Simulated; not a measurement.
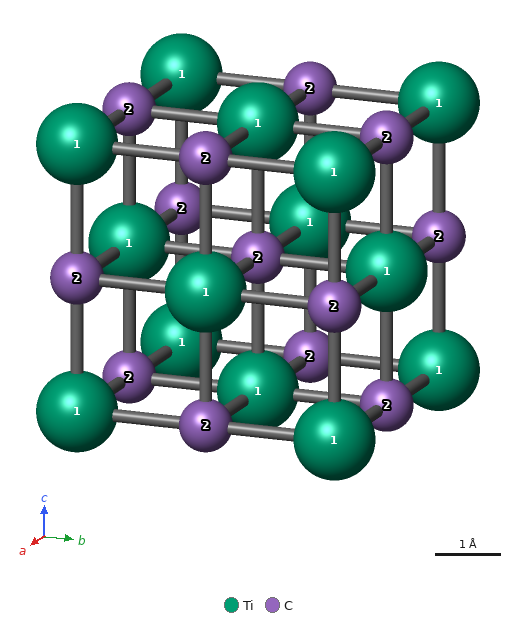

Figure 1. The structure as given in the input (ball-and-stick view of the cell 4 times as large as that of the calculation, set on its symmetry axes, seen slightly off an axis; atoms are numbered from 1 in the order of the input). Near neighbours in the crystal (not all of them lie inside the picture): Ti has 6 C at 2.15 Å; C has 6 Ti at 2.15 Å.

**Run report: TiC, geometry relaxation (part 1 of 2)**

- system: TiC (2 atoms in the cell)
- method: DFT, LDA, PAW with the program's default frozen-core files, scalar-relativistic, no spin polarisation

The structure was built on a prototype by a generator; it need not be a known phase. It belongs to a series of runs on one base structure; here: bulk cell relaxed. Figures and captions count atoms from 1; the log counts them from 0 in places.

The input:
```yaml
crystal:
  lattice:
    - [0.0, 2.15443469, 2.15443469]
    - [2.15443469, 0.0, 2.15443469]
    - [2.15443469, 2.15443469, 0.0]
  atoms:
    - { symbol: Ti, position: [0.0, 0.0, 0.0] }
    - { symbol: C, position: [0.5, 0.5, 0.5] }
kpoints:
  mp_grid: { grid: [17, 17, 17] }
scf:
  occupations: { method: fermi_dirac, width: 0.08 }
hamiltonian:
  xc: lda
  pseudopotentials: { kind: paw }
output:
  forces: true
  stress: true
  write_density: true
  write_potential: true
  elf: true
  volumetric_format: npy
relax:
  f_tol: 0.005
  max_steps: 40
  cell: {}
```

Run as:
```bash
dft run input.yaml --threads 2 --pin off --max-ram 4096MiB --backend cpu --events-out ev --progress --plain --runs-dir out
```

Output:
```
Engine: dft, aarch64-unknown-linux-gnu
Pseudopotentials: kind: paw
Pseudopotential: Ti, paw, valence charge 12, recommended cutoff 420 eV (normal), Ti.paw
Pseudopotential: C, paw, valence charge 4, recommended cutoff 420 eV (normal), C.paw
Functional definition: SPW92
  exchange = slater_x
  correlation = pw_c
Crystal: 2 atoms, lattice volume = 20.000 Å³
Basis set: ecut = 420 eV, 387 PW (Γ)
Bands: 12, of which v1, the nominal top of the filled ones, is band 8 counted from 1 (7 counted from 0)
Symmetry: 48 space group operations
Space group: Fm-3m (ITA 225), of the structure as read, at distance tolerance 2.7e-5 Å
k-points: 165 of 4913
Non-local potential: Ti, projectors of the file, l = 0: 3, l = 1: 2, l = 2: 3, l = 3: 1
Non-local potential: C, projectors of the file, l = 0: 2, l = 1: 2, l = 2: 1
PAW form: soft (Blöchl's): semilocal exchange-correlation on the pseudo side does not see the compensation charge
PAW frozen core: Ti, regenerated for the run's functional, and the local potential with it (the file was generated under x = pbe(κ = 0.804, μ = 0.2195149727645171), c = pbe(β = 0.06672455060314922))
PAW frozen core: C, regenerated for the run's functional, and the local potential with it (the file was generated under x = pbe(κ = 0.804, μ = 0.2195149727645171), c = pbe(β = 0.06672455060314922))
PAW one-centre angular grid: Ti, 590 points (default); XC on 64 Gauss nodes
PAW one-centre angular grid: C, 110 points (default); XC on 64 Gauss nodes
Initial density: superposition of atomic densities (neutral atoms: chi_scale 0, normalization atom), corrected by the library's trained network
Initial wavefunctions: pseudopotential atomic-orbital guess
Functional: x = slater, c = lda
SCF iter   1: F=—  HF=-2695.166061 eV  |F-HF|=—  |Δ(HF+E_count)|=         —  Δρ=1.03e-2  dr2=2.60e-2  ethr=1.77e-3  ⟨swp⟩=4.3  Hψ=9946  notcnv=0
preconditioner: auto → none  [metal: Δε(μ)=0.010 eV  Ē_g=7.846 eV  σ=0.080 eV  W_gap=0.03  n_scr=8 (ndim 8)  ℏωp=23.5 eV  f_vac=0.000  D(μ)=0.32/eV (n_scr^D=0)  sad-step TF]
SCF iter   2: F=—  HF=-2695.163422 eV  |F-HF|=—  |Δ(HF+E_count)|=   2.64e-3  Δρ=7.46e-3  dr2=1.47e-2  ethr=1.62e-4  ⟨swp⟩=1.0  Hψ=3300  notcnv=0
SCF iter   3: F=—  HF=-2695.160764 eV  |F-HF|=—  |Δ(HF+E_count)|=   2.66e-3  Δρ=7.81e-4  dr2=5.89e-5  ethr=9.20e-5  ⟨swp⟩=2.0  Hψ=2257  notcnv=0
SCF iter   4: F=—  HF=-2695.160718 eV  |F-HF|=—  |Δ(HF+E_count)|=   4.61e-5  Δρ=1.74e-4  dr2=1.45e-6  ethr=3.68e-7  ⟨swp⟩=2.0  Hψ=3304  notcnv=0
iter 5 did not close the SCF: its close was put off for the readings that it lacked (scf_convergence_deferred on its scf_iter line)
SCF iter   5: F=-2695.160718 eV  HF=-2695.160718 eV  |F-HF|=1.02e-10  |Δ(HF+E_count)|=   1.50e-7  Δρ=1.60e-5  dr2=1.24e-8  ethr=9.03e-9  ⟨swp⟩=2.6  Hψ=3206  notcnv=0
SCF iter   6: F=-2695.160718 eV  HF=-2695.160718 eV  |F-HF|=1.82e-12  |Δ(HF+E_count)|=   2.26e-9  Δρ=7.06e-7  dr2=3.21e-11  ethr=7.72e-11  ⟨swp⟩=4.7  Hψ=9145  notcnv=0
SCF 1 converged in 6 iterations: F = -2695.160718 eV  dr2 = 3.21e-11
  greatest PAW one-centre occupation: 0.999 electrons in one spin orbital (limit 2), on the Ti atom at site 0 (counted from 0), in its partial waves of l = 0
relax step   1: F+E_penalty+E_count = -2695.16071796 eV  Δ(F+E_penalty+E_count) = +0.000e0 eV  max|allowed force component| = 1.972e-30 eV/Å  Δτ_max = 0.0000 Å  P = -8.857 GPa  Ω = 20.000 Å³  (6 SCF iters, dr2 threshold 1.00e-7 eV, accepted)
Crystal: 2 atoms, lattice volume = 19.418 Å³
Basis set: ecut = 420 eV, 339 PW (Γ)
Initial density: handed on by an earlier stage of this run
Initial wavefunctions: those handed on with the density
iter 1 solved again at ethr=8.95e-5 eV; its pass at ethr=3.10e-3 eV (dr2=1.43e-2 eV) is discarded
SCF iter   1: F=—  HF=-2695.182823 eV  |F-HF|=—  |Δ(HF+E_count)|=         —  Δρ=7.17e-3  dr2=1.27e-2  ethr=8.95e-5  ⟨swp⟩=1.0  Hψ=12822  notcnv=0
preconditioner: auto → none  [metal: Δε(μ)=0.023 eV  Ē_g=8.136 eV  σ=0.080 eV  W_gap=0.07  n_scr=8 (ndim 8)  ℏωp=23.8 eV  f_vac=0.000  D(μ)=0.31/eV (n_scr^D=0)]
SCF iter   2: F=—  HF=-2695.180681 eV  |F-HF|=—  |Δ(HF+E_count)|=   2.14e-3  Δρ=2.57e-3  dr2=1.70e-3  ethr=7.91e-5  ⟨swp⟩=1.9  Hψ=2237  notcnv=0
SCF iter   3: F=—  HF=-2695.180364 eV  |F-HF|=—  |Δ(HF+E_count)|=   3.17e-4  Δρ=2.39e-4  dr2=1.16e-5  ethr=1.06e-5  ⟨swp⟩=2.1  Hψ=2284  notcnv=0
SCF iter   4: F=—  HF=-2695.180363 eV  |F-HF|=—  |Δ(HF+E_count)|=   1.24e-6  Δρ=5.41e-5  dr2=2.33e-7  ethr=7.23e-8  ⟨swp⟩=2.1  Hψ=2524  notcnv=0
iter 5 did not close the SCF: its close was put off for the readings that it lacked (scf_convergence_deferred on its scf_iter line)
SCF iter   5: F=-2695.180363 eV  HF=-2695.180363 eV  |F-HF|=5.00e-12  |Δ(HF+E_count)|=   6.78e-8  Δρ=4.31e-6  dr2=1.50e-9  ethr=1.45e-9  ⟨swp⟩=2.4  Hψ=2604  notcnv=0
SCF iter   6: F=-2695.180363 eV  HF=-2695.180363 eV  |F-HF|=2.32e-11  |Δ(HF+E_count)|=  4.43e-10  Δρ=3.87e-7  dr2=2.84e-11  ethr=9.37e-12  ⟨swp⟩=4.2  Hψ=8692  notcnv=0
SCF 2 converged in 6 iterations: F = -2695.180363 eV  dr2 = 2.84e-11
relax step   2: F+E_penalty+E_count = -2695.18036289 eV  Δ(F+E_penalty+E_count) = -1.964e-2 eV  max|allowed force component| = 1.026e-29 eV/Å  Δτ_max = 0.0000 Å  P = -1.042 GPa  Ω = 19.418 Å³  energy of the carried Pulay correction = +1.310e-3 eV  (6 SCF iters, dr2 threshold 2.00e-7 eV, accepted)
Crystal: 2 atoms, lattice volume = 19.343 Å³
iter 1 solved again at ethr=1.53e-6 eV; its pass at ethr=3.10e-3 eV (dr2=2.45e-4 eV) is discarded
SCF iter   1: F=—  HF=-2695.180812 eV  |F-HF|=—  |Δ(HF+E_count)|=         —  Δρ=9.51e-4  dr2=2.21e-4  ethr=1.53e-6  ⟨swp⟩=1.0  Hψ=11833  notcnv=0
preconditioner: auto → none  [metal: Δε(μ)=0.022 eV  Ē_g=8.128 eV  σ=0.080 eV  W_gap=0.07  n_scr=8 (ndim 8)  ℏωp=23.9 eV  f_vac=0.000  D(μ)=0.31/eV (n_scr^D=0)]
SCF iter   2: F=—  HF=-2695.180777 eV  |F-HF|=—  |Δ(HF+E_count)|=   3.54e-5  Δρ=3.42e-4  dr2=2.99e-5  ethr=1.38e-6  ⟨swp⟩=1.9  Hψ=2255  notcnv=0
SCF iter   3: F=—  HF=-2695.180767 eV  |F-HF|=—  |Δ(HF+E_count)|=   9.77e-6  Δρ=3.12e-5  dr2=1.90e-7  ethr=1.87e-7  ⟨swp⟩=2.1  Hψ=2265  notcnv=0
iter 4 did not close the SCF: its close was put off for the readings that it lacked (scf_convergence_deferred on its scf_iter line)
SCF iter   4: F=-2695.180767 eV  HF=-2695.180767 eV  |F-HF|=2.10e-10  |Δ(HF+E_count)|=   2.08e-8  Δρ=7.30e-6  dr2=4.40e-9  ethr=1.19e-9  ⟨swp⟩=2.1  Hψ=2520  notcnv=0
iter 5 did not close the SCF: its close was put off for the readings that it lacked (scf_convergence_deferred on its scf_iter line)
SCF iter   5: F=-2695.180767 eV  HF=-2695.180767 eV  |F-HF|=2.73e-12  |Δ(HF+E_count)|=   1.20e-9  Δρ=5.87e-7  dr2=3.07e-11  ethr=2.75e-11  ⟨swp⟩=2.4  Hψ=2556  notcnv=0
SCF iter   6: F=-2695.180767 eV  HF=-2695.180767 eV  |F-HF|=4.55e-13  |Δ(HF+E_count)|=  6.82e-12  Δρ=5.47e-8  dr2=5.90e-13  ethr=1.00e-12  ⟨swp⟩=3.8  Hψ=7552  notcnv=0
SCF 3 converged in 6 iterations: F = -2695.180767 eV  dr2 = 5.90e-13
relax step   3: F+E_penalty+E_count = -2695.18076728 eV  Δ(F+E_penalty+E_count) = -4.044e-4 eV  max|allowed force component| = 1.118e-30 eV/Å  Δτ_max = 0.0000 Å  P = +0.052 GPa  Ω = 19.343 Å³  energy of the carried Pulay correction = +1.481e-3 eV  (6 SCF iters, dr2 threshold 2.00e-7 eV, accepted)
Crystal: 2 atoms, lattice volume = 19.346 Å³
iter 1 solved again at ethr=3.43e-9 eV; its pass at ethr=3.10e-3 eV (dr2=5.48e-7 eV) is discarded
SCF iter   1: F=—  HF=-2695.180760 eV  |F-HF|=—  |Δ(HF+E_count)|=         —  Δρ=4.51e-5  dr2=4.97e-7  ethr=3.43e-9  ⟨swp⟩=1.0  Hψ=11455  notcnv=0
preconditioner: auto → none  [metal: Δε(μ)=0.023 eV  Ē_g=8.121 eV  σ=0.080 eV  W_gap=0.07  n_scr=8 (ndim 8)  ℏωp=23.9 eV  f_vac=0.000  D(μ)=0.31/eV (n_scr^D=0)]
SCF iter   2: F=—  HF=-2695.180760 eV  |F-HF|=—  |Δ(HF+E_count)|=   8.47e-8  Δρ=1.62e-5  dr2=6.72e-8  ethr=3.11e-9  ⟨swp⟩=1.9  Hψ=2261  notcnv=0
iter 3 did not close the SCF: its close was put off for the readings that it lacked (scf_convergence_deferred on its scf_iter line)
SCF iter   3: F=-2695.180760 eV  HF=-2695.180760 eV  |F-HF|=2.84e-10  |Δ(HF+E_count)|=   1.24e-8  Δρ=1.48e-6  dr2=4.28e-10  ethr=4.20e-10  ⟨swp⟩=2.1  Hψ=2262  notcnv=0
iter 4 did not close the SCF: its close was put off for the readings that it lacked (scf_convergence_deferred on its scf_iter line)
SCF iter   4: F=-2695.180760 eV  HF=-2695.180760 eV  |F-HF|=9.09e-13  |Δ(HF+E_count)|=  4.00e-11  Δρ=3.46e-7  dr2=9.87e-12  ethr=2.67e-12  ⟨swp⟩=2.1  Hψ=2521  notcnv=0
iter 5 did not close the SCF: its close was put off for the readings that it lacked (scf_convergence_deferred on its scf_iter line)
SCF iter   5: F=-2695.180760 eV  HF=-2695.180760 eV  |F-HF|=4.55e-13  |Δ(HF+E_count)|=  3.18e-12  Δρ=3.05e-8  dr2=1.02e-13  ethr=1.00e-12  ⟨swp⟩=1.0  Hψ=1980  notcnv=0
iter 6 did not close the SCF: its close was put off for the readings that it lacked (scf_convergence_deferred on its scf_iter line)
SCF iter   6: F=-2695.180760 eV  HF=-2695.180760 eV  |F-HF|=4.55e-13  |Δ(HF+E_count)|=  4.55e-13  Δρ=1.14e-8  dr2=2.83e-14  ethr=1.00e-12  ⟨swp⟩=1.0  Hψ=1980  notcnv=0
SCF iter   7: F=-2695.180760 eV  HF=-2695.180760 eV  |F-HF|=4.55e-13  |Δ(HF+E_count)|=  4.55e-13  Δρ=1.98e-9  dr2=7.62e-16  ethr=1.00e-12  ⟨swp⟩=2.1  Hψ=5289  notcnv=0
SCF 4 converged in 7 iterations: F = -2695.180760 eV  dr2 = 7.62e-16
relax step   4: F+E_penalty+E_count = -2695.18075972 eV  Δ(F+E_penalty+E_count) = +7.560e-6 eV  max|allowed force component| = 2.005e-30 eV/Å  Δτ_max = 0.0000 Å  P = -0.000 GPa  Ω = 19.346 Å³  energy of the carried Pulay correction = +1.473e-3 eV  (7 SCF iters, accepted)
Initial wavefunctions: pseudopotential atomic-orbital guess (no wavefunctions were taken with the density)
iter 1 solved again at ethr=4.85e-9 eV; its pass at ethr=3.10e-3 eV (dr2=7.76e-7 eV) is discarded
SCF iter   1: F=—  HF=-2695.179526 eV  |F-HF|=—  |Δ(HF+E_count)|=         —  Δρ=1.41e-4  dr2=8.14e-7  ethr=4.85e-9  ⟨swp⟩=2.8  Hψ=15080  notcnv=0
SCF iter   2: F=—  HF=-2695.179526 eV  |F-HF|=—  |Δ(HF+E_count)|=   1.66e-7  Δρ=6.78e-5  dr2=1.34e-7  ethr=4.85e-9  ⟨swp⟩=2.0  Hψ=2442  notcnv=0
SCF iter   3: F=—  HF=-2695.179526 eV  |F-HF|=—  |Δ(HF+E_count)|=   9.33e-8  Δρ=8.61e-6  dr2=2.22e-9  ethr=8.38e-10  ⟨swp⟩=2.0  Hψ=2349  notcnv=0
SCF iter   4: F=—  HF=-2695.179526 eV  |F-HF|=—  |Δ(HF+E_count)|=   1.53e-9  Δρ=1.22e-6  dr2=6.26e-11  ethr=1.39e-11  ⟨swp⟩=3.0  Hψ=3328  notcnv=0
iter 5 did not close the SCF: its close was put off for the readings that it lacked (scf_convergence_deferred on its scf_iter line)
SCF iter   5: F=-2695.179526 eV  HF=-2695.179526 eV  |F-HF|=4.55e-13  |Δ(HF+E_count)|=  3.32e-11  Δρ=7.66e-8  dr2=4.25e-13  ethr=1.00e-12  ⟨swp⟩=1.0  Hψ=1980  notcnv=0
SCF iter   6: F=-2695.179526 eV  HF=-2695.179526 eV  |F-HF|=0.00e0  |Δ(HF+E_count)|=  4.55e-13  Δρ=1.60e-8  dr2=5.39e-14  ethr=1.00e-12  ⟨swp⟩=3.0  Hψ=6548  notcnv=0
SCF 5 converged in 6 iterations: F = -2695.179526 eV  dr2 = 5.39e-14
relax step   5: F+E_penalty+E_count = -2695.17952625 eV  Δ(F+E_penalty+E_count) = +1.233e-3 eV  max|allowed force component| = 3.057e-30 eV/Å  Δτ_max = 0.0000 Å  P = -0.100 GPa  Ω = 19.346 Å³  stress off target by 9.96e-2 GPa  SCF on the basis re-selected at this cell (its energy is not comparable with the rows above)  (6 SCF iters)
basis re-selected at this cell: Δ(F+E_penalty+E_count) = +1.233e-3 eV, ΔP = -0.099 GPa vs the last step (what re-selecting the basis moved, of the pressure what is left beyond the Pulay correction that the steps carried, after the strain that the cell walked since its last selection, with what the two solves' SCF thresholds leave and, on support functions, any second-order correction that the steps lacked; it is no measure of the basis error at this ecutwfc). This SCF's stress stands 9.96e-2 GPa from its target on what of the cell is left free (relax.cell.stress_tol is 5.00e-2 GPa) and its largest allowed force component is 3.06e-30 eV/Å (relax.f_tol is 5.00e-3 eV/Å): not within both, so this SCF does not close the relaxation
Crystal: 2 atoms, lattice volume = 19.339 Å³
iter 1 solved again at ethr=1.25e-8 eV; its pass at ethr=3.10e-3 eV (dr2=2.00e-6 eV) is discarded
SCF iter   1: F=—  HF=-2695.179544 eV  |F-HF|=—  |Δ(HF+E_count)|=         —  Δρ=8.61e-5  dr2=1.82e-6  ethr=1.25e-8  ⟨swp⟩=1.0  Hψ=11451  notcnv=0
preconditioner: auto → none  [metal: Δε(μ)=0.023 eV  Ē_g=8.124 eV  σ=0.080 eV  W_gap=0.07  n_scr=8 (ndim 8)  ℏωp=23.9 eV  f_vac=0.000  D(μ)=0.31/eV (n_scr^D=0)]
SCF iter   2: F=—  HF=-2695.179544 eV  |F-HF|=—  |Δ(HF+E_count)|=   3.10e-7  Δρ=3.10e-5  dr2=2.47e-7  ethr=1.13e-8  ⟨swp⟩=1.9  Hψ=2265  notcnv=0
iter 3 did not close the SCF: its close was put off for the readings that it lacked (scf_convergence_deferred on its scf_iter line)
SCF iter   3: F=-2695.179543 eV  HF=-2695.179543 eV  |F-HF|=1.02e-9  |Δ(HF+E_count)|=   4.54e-8  Δρ=2.83e-6  dr2=1.55e-9  ethr=1.54e-9  ⟨swp⟩=2.1  Hψ=2269  notcnv=0
iter 4 did not close the SCF: its close was put off for the readings that it lacked (scf_convergence_deferred on its scf_iter line)
SCF iter   4: F=-2695.179543 eV  HF=-2695.179543 eV  |F-HF|=2.27e-12  |Δ(HF+E_count)|=  1.71e-10  Δρ=6.64e-7  dr2=3.63e-11  ethr=9.66e-12  ⟨swp⟩=2.1  Hψ=2535  notcnv=0
iter 5 did not close the SCF: its close was put off for the readings that it lacked (scf_convergence_deferred on its scf_iter line)
SCF iter   5: F=-2695.179543 eV  HF=-2695.179543 eV  |F-HF|=4.55e-13  |Δ(HF+E_count)|=  1.05e-11  Δρ=5.88e-8  dr2=3.90e-13  ethr=1.00e-12  ⟨swp⟩=1.0  Hψ=1980  notcnv=0
SCF iter   6: F=-2695.179543 eV  HF=-2695.179543 eV  |F-HF|=0.00e0  |Δ(HF+E_count)|=  9.09e-13  Δρ=1.78e-8  dr2=6.82e-14  ethr=1.00e-12  ⟨swp⟩=3.0  Hψ=6492  notcnv=0
SCF 6 converged in 6 iterations: F = -2695.179543 eV  dr2 = 6.82e-14
relax step   6: F+E_penalty+E_count = -2695.17954350 eV  Δ(F+E_penalty+E_count) = -1.725e-5 eV  max|allowed force component| = 1.413e-30 eV/Å  Δτ_max = 0.0000 Å  P = -0.000 GPa  Ω = 19.339 Å³  energy of the carried Pulay correction = +1.514e-5 eV  (6 SCF iters, accepted)
iter 1 solved again at ethr=1.16e-9 eV; its pass at ethr=3.10e-3 eV (dr2=1.85e-7 eV) is discarded
SCF iter   1: F=—  HF=-2695.179513 eV  |F-HF|=—  |Δ(HF+E_count)|=         —  Δρ=3.37e-6  dr2=4.36e-10  ethr=1.16e-9  ⟨swp⟩=3.0  Hψ=15409  notcnv=0
preconditioner: auto → none  [metal: Δε(μ)=0.022 eV  Ē_g=8.124 eV  σ=0.080 eV  W_gap=0.07  n_scr=8 (ndim 8)  ℏωp=23.9 eV  f_vac=0.000  D(μ)=0.31/eV (n_scr^D=0)]
SCF iter   2: F=—  HF=-2695.179513 eV  |F-HF|=—  |Δ(HF+E_count)|=  2.35e-10  Δρ=1.62e-6  dr2=7.50e-11  ethr=2.72e-12  ⟨swp⟩=2.4  Hψ=2814  notcnv=0
iter 3 did not close the SCF: its close was put off for the readings that it lacked (scf_convergence_deferred on its scf_iter line)
SCF iter   3: F=-2695.179513 eV  HF=-2695.179513 eV  |F-HF|=9.09e-13  |Δ(HF+E_count)|=  6.09e-11  Δρ=1.95e-7  dr2=1.35e-12  ethr=1.00e-12  ⟨swp⟩=1.0  Hψ=1980  notcnv=0
iter 4 did not close the SCF: its close was put off for the readings that it lacked (scf_convergence_deferred on its scf_iter line)
SCF iter   4: F=-2695.179513 eV  HF=-2695.179513 eV  |F-HF|=9.09e-13  |Δ(HF+E_count)|=    0.00e0  Δρ=3.19e-8  dr2=5.60e-14  ethr=1.00e-12  ⟨swp⟩=1.0  Hψ=1980  notcnv=0
iter 5 did not close the SCF: its close was put off for the readings that it lacked (scf_convergence_deferred on its scf_iter line)
SCF iter   5: F=-2695.179513 eV  HF=-2695.179513 eV  |F-HF|=4.55e-13  |Δ(HF+E_count)|=  4.55e-13  Δρ=7.25e-9  dr2=9.62e-15  ethr=1.00e-12  ⟨swp⟩=1.0  Hψ=1980  notcnv=0
iter 6 did not close the SCF: its close was put off for the readings that it lacked (scf_convergence_deferred on its scf_iter line)
SCF iter   6: F=-2695.179513 eV  HF=-2695.179513 eV  |F-HF|=0.00e0  |Δ(HF+E_count)|=  4.55e-13  Δρ=2.73e-9  dr2=1.70e-15  ethr=1.00e-12  ⟨swp⟩=1.0  Hψ=1980  notcnv=0
SCF iter   7: F=-2695.179513 eV  HF=-2695.179513 eV  |F-HF|=4.55e-13  |Δ(HF+E_count)|=  4.55e-13  Δρ=1.07e-9  dr2=2.58e-16  ethr=1.00e-12  ⟨swp⟩=1.9  Hψ=4923  notcnv=0
SCF 7 converged in 7 iterations: F = -2695.179513 eV  dr2 = 2.58e-16
relax step   7: F+E_penalty+E_count = -2695.17951290 eV  Δ(F+E_penalty+E_count) = +3.059e-5 eV  max|allowed force component| = 2.827e-30 eV/Å  Δτ_max = 0.0000 Å  P = -0.001 GPa  Ω = 19.339 Å³  stress off target by 6.63e-4 GPa  SCF on the basis re-selected at this cell (its energy is not comparable with the rows above)  (7 SCF iters)
```

Time and hardware: the run behind this (2 atoms in its input) took 9.9 s (wall time) on 2 threads of Arm Neoverse V1, with a peak memory of 0.34 GiB. The host was shared with other jobs. The program was a development build.
